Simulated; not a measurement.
## Tc of Au-Ag-Ag-Au stack of (111) layers from its phonons

Aim: the phonon-mediated transition temperature of Au-Ag-Ag-Au stack of (111) layers at ambient pressure, over a range of μ*. The cell shown first is a relaxed one, from steps not shown here.

Main program and level: unnamed code; DFT PBEsol, scalar-relativistic, plane waves, PAW; PAW set soft_1.

**1. The cell after earlier relaxation steps**

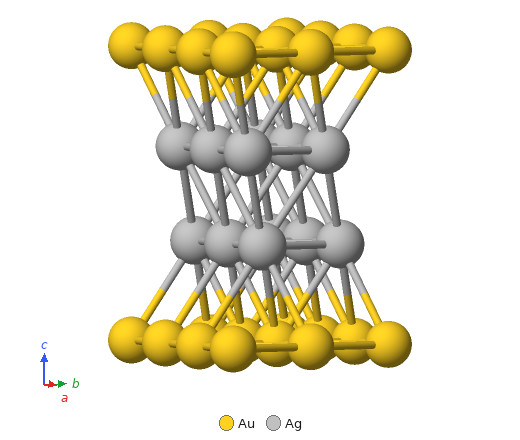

The cell as given, from the side, with the c axis up (gold yellow, silver light grey). 3×2×1 cells are drawn. Some periodic images of atoms are drawn too.

The cell holds 4 atoms: 2 Au and 2 Ag. Cell: a = 2.802 Å, b = 2.802 Å, c = 37.968 Å, α = 90.0°, β = 90.0°, γ = 120.0°. Vacuum lies along c.

**2. Resistivity: q 3×3×1, k 9×9×1, scattering 18×18×1**

The run that gives the couplings also evaluates McMillan's and Allen and Dynes's formulas and, where asked, the Eliashberg equations, over a range of μ*.

File input.yaml:

```yaml
crystal:
  lattice:
    - [2.8016228175, -2.7965e-06, 0.0]
    - [-1.4008089869, 2.42627793, 0.0]
    - [0.0, 0.0, 37.9681770654]
  atoms:
    - { symbol: Au, position: [0.0, 0.0, 0.1431393384] }
    - { symbol: Ag, position: [0.3333333333, 0.6666666667, 0.2071352857] }
    - { symbol: Ag, position: [0.6666666667, 0.3333333333, 0.2691606916] }
    - { symbol: Au, position: [0.0, 0.0, 0.3331566389] }
  periodic: [true, true, false]
kpoints:
  mp_grid: { grid: [9, 9, 1] }
hamiltonian:
  xc: pbesol
  pseudopotentials: { kind: paw, paw: { folder: soft_1 }, xc_functional: pbe }
scf:
  occupations: { method: methfessel_paxton, width: 0.2 }
output:
  eigenvalues: true
phonons:
  method: dfpt
  qmesh: [3, 3, 1]
  temperatures: { t_max: 1000, t_step: 50 }
  qpath:
    path:
      - [0.0, 0.0, 0.0]
      - [0.5, 0.0, 0.0]
      - [0.33333333, 0.33333333, 0.0]
      - [0.0, 0.0, 0.0]
    npoints: 10
  electrical_resistivity:
    mesh: [18, 18, 1]
    temperatures: [20.0, 50.0, 77.0, 100.0, 150.0, 200.0, 300.0, 400.0, 600.0, 800.0]
  superconductivity: { mesh: [18, 18, 1] }
```

Command:

```console
> dft run input.yaml --threads 4 --pin off --max-ram 12288MiB --backend cpu --events-out ev --progress --plain --runs-dir out
```

Numbers of over 12 decimals in the logs are rounded to 6 here.

Output:

```text
Warning: crystal.symmetry: narrowed to the stabiliser of the run's FFT grids — unitary ops 12 → 6. A phonons.method: dfpt run fills in the rows of the dynamical matrix that it does not solve by its symmetry operations, which is exact only for operations that map its FFT grids onto themselves: filled in by any other, the frequencies could depend on the order in which like atoms are typed, or, by more than the grids' own error, on where the crystal sits among the grids' points. Excluded: 6 operations. The run can therefore solve more perturbations, solve them on more k-points, or both, and cost more. [rest of the remark cut]
Engine: dft, aarch64-unknown-linux-gnu
Pseudopotentials: kind: paw
Pseudopotential: Au, paw, valence charge 19, recommended cutoff 420 eV (normal), soft_1/Au.paw
Pseudopotential: Ag, paw, valence charge 19, recommended cutoff 420 eV (normal), soft_1/Ag.paw
Functional definition: PBEsol
  exchange = pbesol_x
  correlation = pbesol_c
Crystal: 4 atoms, lattice volume = 258.089 Å³
Basis set: ecut = 420 eV, 5119 PW (Γ), exchange–correlation on 40×40×512 points (8 copies of the dense FFT grid, shifted against one another)
Bands: 46, of which v1, the nominal top of the filled ones, is band 38 counted from 1 (37 counted from 0)
Symmetry: 12 space group operations
k-points: 12 of 81 (irreducible under 6 space group operations, time reversal used)
Non-local potential: Au, projectors of the file, l = 0: 3, l = 1: 2, l = 2: 2, l = 3: 1
Non-local potential: Ag, projectors of the file, l = 0: 3, l = 1: 2, l = 2: 2, l = 3: 1
PAW form: soft (Blöchl's): semilocal exchange-correlation on the pseudo side does not see the compensation charge
PAW frozen core: Au, regenerated for the run's functional, and the local potential with it (the file was generated under x = pbe(κ = 0.804, μ = 0.219515), c = pbe(β = 0.066725))
PAW frozen core: Ag, regenerated for the run's functional, and the local potential with it (the file was generated under x = pbe(κ = 0.804, μ = 0.219515), c = pbe(β = 0.066725))
PAW one-centre angular grid: Au, 590 points (default); XC on 64 Gauss nodes
PAW one-centre angular grid: Ag, 590 points (default); XC on 64 Gauss nodes
Initial density: superposition of atomic densities (neutral atoms: chi_scale 0, normalization atom)
Initial wavefunctions: pseudopotential atomic-orbital guess
Functional: x = pbesol(κ = 0.804, μ = 0.123457), c = pbesol(β = 0.046)
SCF iter   1: F=—  HF=-41063.016142 eV  |F-HF|=—  |Δ(HF+E_count)|=         —  Δρ=4.04e-2  dr2=4.74e0  ethr=3.10e-3  ⟨swp⟩=16.2  Hψ=4034  notcnv=0  defer=6
preconditioner: auto → LDOS  [insulator: Δε(μ)=0.166 eV  Ē_g=9.081 eV  σ=0.200 eV  W_gap=0.61  n_scr=26 (ndim 8)  ℏωp=15.3 eV  f_vac=0.711  D(μ)=1.22/eV (n_scr^D=10)  ε∞_Penn≈3.9  β→1.0]
SCF iter   2: F=—  HF=-41064.130501 eV  |F-HF|=—  |Δ(HF+E_count)|=    1.11e0  S|Δr|=    0.00e0  Δρ=5.64e-2  dr2=7.19e0  ethr=3.10e-3  ⟨swp⟩=3.8  Hψ=1568  notcnv=0  defer=24
SCF iter   3: F=—  HF=-41061.818260 eV  |F-HF|=—  |Δ(HF+E_count)|=    2.31e0  S|Δr|=    0.00e0  Δρ=1.21e-2  dr2=4.04e-1  ethr=3.10e-3  ⟨swp⟩=3.0  Hψ=1373  notcnv=0  defer=27
SCF iter   4: F=—  HF=-41061.726245 eV  |F-HF|=—  |Δ(HF+E_count)|=   9.20e-2  S|Δr|=    0.00e0  Δρ=2.42e-3  dr2=2.91e-2  ethr=5.32e-4  ⟨swp⟩=3.1  Hψ=1301  notcnv=0  defer=27
SCF iter   5: F=—  HF=-41061.720561 eV  |F-HF|=—  |Δ(HF+E_count)|=   5.68e-3  S|Δr|=    0.00e0  Δρ=5.08e-4  dr2=6.86e-4  ethr=3.83e-5  ⟨swp⟩=3.7  Hψ=1131  notcnv=0  defer=27
SCF iter   6: F=—  HF=-41061.720568 eV  |F-HF|=—  |Δ(HF+E_count)|=   7.10e-6  S|Δr|=    0.00e0  Δρ=2.12e-4  dr2=6.18e-5  ethr=9.02e-7  ⟨swp⟩=3.6  Hψ=1314  notcnv=0  defer=27
SCF iter   7: F=—  HF=-41061.720619 eV  |F-HF|=—  |Δ(HF+E_count)|=   5.13e-5  S|Δr|=    0.00e0  Δρ=4.32e-5  dr2=9.42e-6  ethr=8.13e-8  ⟨swp⟩=3.2  Hψ=1081  notcnv=0  defer=27
SCF iter   8: F=—  HF=-41061.720617 eV  |F-HF|=—  |Δ(HF+E_count)|=   1.97e-6  S|Δr|=    0.00e0  Δρ=2.14e-5  dr2=1.94e-6  ethr=1.24e-8  ⟨swp⟩=3.2  Hψ=1108  notcnv=0  defer=27
SCF iter   9: F=—  HF=-41061.720827 eV  |F-HF|=—  |Δ(HF+E_count)|=   2.10e-4  S|Δr|=    0.00e0  Δρ=6.32e-6  dr2=6.98e-8  ethr=2.55e-9  ⟨swp⟩=3.3  Hψ=1044  notcnv=0  defer=27
SCF iter  10: F=—  HF=-41061.720827 eV  |F-HF|=—  |Δ(HF+E_count)|=   2.13e-7  S|Δr|=    0.00e0  Δρ=1.57e-6  dr2=5.69e-9  ethr=9.19e-11  ⟨swp⟩=3.8  Hψ=1321  notcnv=0  defer=27
[...]
SCF 1 converged in 13 iterations: F = -41061.720827 eV  dr2 = 2.35e-12
  greatest PAW one-centre occupation: 1.001 electrons in one spin orbital (limit 2), on the Ag atom at site 2 (counted from 0), in its partial waves of l = 0
phonons: the bands overlap, so this run is a metal and interpolates without the dipole-dipole term. If the crystal is really an insulator or semiconductor, its LO-TO splitting is missing
NSCF: frozen V_eff on 12 k-points
WARN: eigensolver did not converge (k=7): 1 band(s) unlocked after 2 eigensolves, warm-restarted (20 sweeps on the last) at ethr=3.90e-12 eV (storage-precision floor; scheduled 1.00e-12 eV) (lowest unlocked band 45, counted from 0; max residual 4.54e-5 eV among the unlocked bands, 4.54e-5 eV over every band; other slots of this pass that fall short are told together in one closing line; warning suppressed until the next SCF loop or pass starts)
WARN: eigensolver did not converge in 3 slots of this pass, the one above among them; of largest residual over every band (k=8): 1 band(s) unlocked (lowest unlocked band 45, counted from 0; max residual 3.75e-4 eV among the unlocked bands, 3.75e-4 eV over every band); of lowest unlocked band (k=7): band 45
NSCF: frozen V_eff on 41 k-points
DFPT response loops at q = (0, 0, 0) (fractional): preconditioner auto → none (partly filled bands, converged f_vac=0.712); β = 0.50; Broyden in place of MSR1
NSCF: frozen V_eff on 162 k-points
DFPT response loops at q = (0, 0.333333, 0) (fractional): mixed as the last ones told, above
NSCF: frozen V_eff on 162 k-points
DFPT response loops at q = (0.333333, 0.333333, 0) (fractional): mixed as the last ones told, above
k-points: 12 of 81
[...]
SCF iter   4: F=—  HF=-41061.726245 eV  |F-HF|=—  |Δ(HF+E_count)|=   9.20e-2  S|Δr|=    0.00e0  Δρ=2.42e-3  dr2=2.91e-2  ethr=5.32e-4  ⟨swp⟩=3.1  Hψ=1301  notcnv=0  defer=27
SCF iter   5: F=—  HF=-41061.720561 eV  |F-HF|=—  |Δ(HF+E_count)|=   5.68e-3  S|Δr|=    0.00e0  Δρ=5.08e-4  dr2=6.86e-4  ethr=3.83e-5  ⟨swp⟩=3.7  Hψ=1131  notcnv=0  defer=27
SCF iter   6: F=—  HF=-41061.720568 eV  |F-HF|=—  |Δ(HF+E_count)|=   7.10e-6  S|Δr|=    0.00e0  Δρ=2.12e-4  dr2=6.18e-5  ethr=9.02e-7  ⟨swp⟩=3.6  Hψ=1314  notcnv=0  defer=27
[...]
50.00     6.0914e-1              no     6.0914e-1     6.0914e-1      0.0000e0       7.1519e-1         8.0943e-1
     77.00      1.2938e0              no      1.2938e0      1.2938e0      0.0000e0        1.4264e0          1.6991e0
    100.00      1.8736e0              no      1.8736e0      1.8736e0      0.0000e0        2.0270e0          2.4554e0
    150.00      3.0826e0              no      3.0826e0      3.0826e0      0.0000e0        3.2939e0          4.0341e0
    200.00      4.2518e0              no      4.2518e0      4.2518e0      0.0000e0        4.5383e0          5.5599e0
    300.00      6.5689e0              no      6.5689e0      6.5689e0      0.0000e0        7.0580e0          8.5752e0
    400.00      8.8899e0              no      8.8899e0      8.8899e0      0.0000e0        9.6253e0          1.1584e1
    600.00      1.3500e1              no      1.3500e1      1.3500e1      0.0000e0        1.4735e1          1.7550e1
    800.00      1.8017e1             yes      1.8017e1      1.8017e1      0.0000e0        1.9719e1          2.3395e1
  sheet resistance at 20 K: 0.1258 Ω
  mean free path at 20 K (of a tensor half of its trace): 7488 nm by what each carries, 5500 by the Fermi surface alone
  Hall coefficient in a weak field at 20 K (along the normal): -2.485e-10 m³/C (as a tensor it moves by 24.0 % between the two finest meshes); by each state's relaxation time: -1.519e-10 m³/C; by a constant relaxation time: -3.610e-10 m³/C
  sheet resistance at 50 K: 1.604 Ω
  mean free path at 50 K (of a tensor half of its trace): 487 nm by what each carries, 431 by the Fermi surface alone
  Hall coefficient in a weak field at 50 K (along the normal): -2.963e-10 m³/C (as a tensor it moves by 12.1 % between the two finest meshes); by each state's relaxation time: -2.114e-10 m³/C; by a constant relaxation time: -3.618e-10 m³/C
  sheet resistance at 77 K: 3.408 Ω
  mean free path at 77 K (of a tensor half of its trace): 219 nm by what each carries, 203 by the Fermi surface alone
  Hall coefficient in a weak field at 77 K (along the normal): -2.895e-10 m³/C (as a tensor it moves by 9.8 % between the two finest meshes); by each state's relaxation time: -2.220e-10 m³/C; by a constant relaxation time: -3.633e-10 m³/C
  sheet resistance at 100 K: 4.935 Ω
  mean free path at 100 K (of a tensor half of its trace): 149 nm by what each carries, 140 by the Fermi surface alone
  Hall coefficient in a weak field at 100 K (along the normal): -2.864e-10 m³/C (as a tensor it moves by 9.3 % between the two finest meshes); by each state's relaxation time: -2.268e-10 m³/C; by a constant relaxation time: -3.639e-10 m³/C
  sheet resistance at 150 K: 8.119 Ω
  mean free path at 150 K (of a tensor half of its trace): 89.6 nm by what each carries, 85.2 by the Fermi surface alone
  Hall coefficient in a weak field at 150 K (along the normal): -2.842e-10 m³/C (as a tensor it moves by 9.1 % between the two finest meshes); by each state's relaxation time: -2.313e-10 m³/C; by a constant relaxation time: -3.641e-10 m³/C
  sheet resistance at 200 K: 11.20 Ω
  mean free path at 200 K (of a tensor half of its trace): 64.8 nm by what each carries, 61.8 by the Fermi surface alone
  Hall coefficient in a weak field at 200 K (along the normal): -2.839e-10 m³/C (as a tensor it moves by 9.1 % between the two finest meshes); by each state's relaxation time: -2.331e-10 m³/C; by a constant relaxation time: -3.637e-10 m³/C
  sheet resistance at 300 K: 17.30 Ω
  mean free path at 300 K (of a tensor half of its trace): 41.9 nm by what each carries, 40.0 by the Fermi surface alone
  Hall coefficient in a weak field at 300 K (along the normal): -2.847e-10 m³/C (as a tensor it moves by 9.4 % between the two finest meshes); by each state's relaxation time: -2.350e-10 m³/C; by a constant relaxation time: -3.626e-10 m³/C
  sheet resistance at 400 K: 23.41 Ω
  mean free path at 400 K (of a tensor half of its trace): 31.0 nm by what each carries, 29.5 by the Fermi surface alone
  Hall coefficient in a weak field at 400 K (along the normal): -2.856e-10 m³/C (as a tensor it moves by 9.6 % between the two finest meshes); by each state's relaxation time: -2.362e-10 m³/C; by a constant relaxation time: -3.613e-10 m³/C
  sheet resistance at 600 K: 35.56 Ω
  mean free path at 600 K (of a tensor half of its trace): 20.5 nm by what each carries, 19.5 by the Fermi surface alone
  Hall coefficient in a weak field at 600 K (along the normal): -2.857e-10 m³/C (as a tensor it moves by 9.6 % between the two finest meshes); by each state's relaxation time: -2.361e-10 m³/C; by a constant relaxation time: -3.585e-10 m³/C
  sheet resistance at 800 K: 47.45 Ω
  mean free path at 800 K (of a tensor half of its trace): 15.4 nm by what each carries, 14.6 by the Fermi surface alone
  Hall coefficient in a weak field at 800 K (along the normal): -2.843e-10 m³/C (as a tensor it moves by 9.4 % between the two finest meshes); by each state's relaxation time: -2.343e-10 m³/C; by a constant relaxation time: -3.559e-10 m³/C
  the resistivity times a path that all electrons share, by the Fermi surface of the deck's mesh alone (half of the trace): 2.626e-15 Ω·m²
  not converged in the mesh (λ; λ_tr; the resistivity at 20 K by 6.24 %; the resistivity at 50 K by 5.95 %; the resistivity at 77 K by 5.24 %; the resistivity at 100 K by 4.85 %; the resistivity at 150 K by 4.27 %; the resistivity at 200 K by 3.97 %; the resistivity at 300 K by 3.95 %; the resistivity at 400 K by 3.96 %; the resistivity at 600 K by 3.04 %): between neighbouring meshes, the two finest first, λ moves b [...]
  vibrations of 9 cells: unjudged by the run; compare a larger repeat
  the changes of the potential over all sites missed a rigid shift's by 0.35 % (the site terms' by 0.04 %)
--- Superconductivity: potentials and phonons of a 3×3×1 supercell ---
           mesh         λ    ħω_log (meV)  μ* declared at (meV)
        18×18×1    0.1815           8.201               10.751
          9×9×1    0.1621           8.308               10.817
  λ by the species' shares of the modes' patterns: Au 0.1217, Ag 0.0598
  with the Fermi level up to 24.4 meV (the hardest mode) off, states and modes as they are: density of states 0.5652 to 0.5811 /eV of one spin and cell, λ 0.1770 to 0.1837
  transition temperature on the deck's mesh (K), isotropic and anisotropic, restricted to the Fermi surface (FSR) and over the full bandwidth (FBW), and the last with the density of states resolved in a narrower window:
        μ*   McMillan   Allen–Dynes      iso. FSR      iso. FBW    aniso. FSR    aniso. FBW  narrow window
      0.08      0.000         0.000    none_found    none_found    none_found    none_found     none_found
      0.10      0.000         0.000    none_found    none_found    none_found    none_found     none_found
      0.12      0.000         0.000    none_found    none_found    none_found    none_found     none_found
      0.13      0.000         0.000    none_found    none_found    none_found    none_found     none_found
      0.14      0.000         0.000    none_found    none_found    none_found    none_found     none_found
      0.16      0.000         0.000    none_found    none_found    none_found    none_found     none_found
      0.20          -             -    none_found    none_found    none_found    none_found     none_found
  none_found: no transition down to 0.1 K
  isotope coefficients −∂ln Tc/∂ln M under μ* = 0.13, the force constants as they are, of the isotropic transitions restricted to the Fermi surface and over the full bandwidth: Au - and -, Ag - and -
  not converged in the mesh (λ): between neighbouring meshes, the two finest first, λ moves by 10.71 % and the anisotropic transition temperature over the full bandwidth at μ* = 0.13 by nothing (neither mesh has one); converged means that the two finest part by at most 2.00 % and 5.00 %
  vibrations of 9 cells: unjudged by the run; compare a larger repeat
  the changes of the potential over all sites missed a rigid shift's by 0.35 % (the site terms' by 0.04 %)
[key lines of the parts left out:]
SCF converged after 13 iterations
Free energy (F): -41061.720827 eV
Fermi energy:    -5.257036 eV
```

Run time: 10 min. Hardware: 4 threads of Arm Neoverse V2, shared host; peak memory 3.6 GiB; 40 min of CPU time.

Numbers from this step:

* metallic on mesh: yes
* gap on the k-mesh: 0 eV
* zero point energy: 0.07873 eV/cell
* share of imaginary modes in the plain interpolation between solved wavevectors: 0
* highest frequency, solved or plainly interpolated: 196.6 cm⁻¹
* cell height: 37.97 Å
* sheet resistance 300K: 17.3 Ω/square, mean in the plane
* resistivity at 300 K: 6.569 μΩ cm, mean of the axes, of the whole cell with its vacuum
* coupling constant λ: 0.1815
* density of states at the Fermi level: 0.5771 states/eV a spin and cell
* log mean phonon energy ħω_log: 8.201 meV
* transport coupling constant λ_tr: 0.1276, 0.1276, 0 (xx, yy, zz)
* Drude plasma energy: 4.679, 4.679, 0 eV (xx, yy, zz), of the whole cell with its vacuum
* second-moment phonon energy ħω₂: 10.75 meV

An empty cell: under 1 mK by a formula, or no transition down to the floor of the Eliashberg search. Transition temperatures:

```
  μ*  McMillan Tc (K)  Allen–Dynes Tc (K)
0.08                -                   -
 0.1                -                   -
0.12                -                   -
0.13                -                   -
0.14                -                   -
0.16                -                   -
 0.2                -                   -
```

(Part 1 of 2 ends here.)

[Logs are printed without paths, hosts, clocks, repeated set-up lines and the standing remarks that a program may print on its own settings, such as how far it seeks lower states.]

[Hosts, paths, dates, database ids (printed as entryN), source tags and the programs' standing remarks are cut or masked in the printed files.]
